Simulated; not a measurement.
# CrGe₂N₄ monolayer: how its atoms lie

CrGe₂N₄ monolayer; a = 3.015 Å in the plane. Cell and atoms were relaxed with PBE+U with D3(BJ) dispersion.

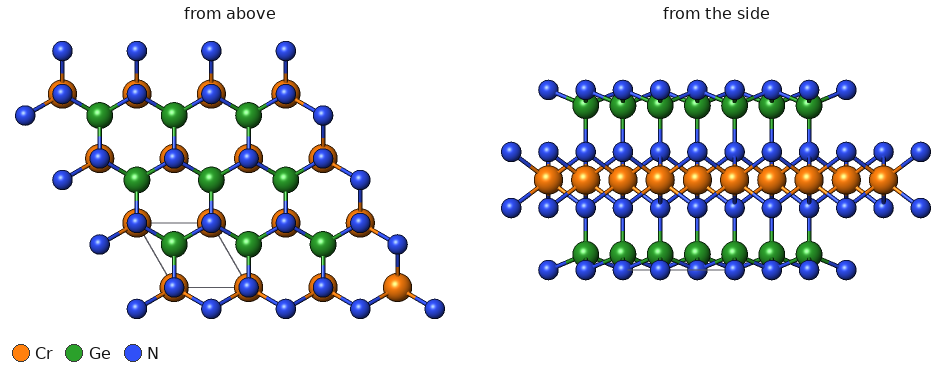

From bottom to top the planes hold N, Ge, N, Cr, N, Ge, N, and the layer measures 7.29 Å from the lowest to the highest nuclei. Each Cr has six N neighbours, 2.08 Å away, at the corners of a trigonal prism. Each Ge has four N neighbours, 1.85–1.87 Å away, at the corners of a tetrahedron. Seen from above, the lower neighbours of Cr hide right under the upper ones, as in any trigonal prism that stands upright.
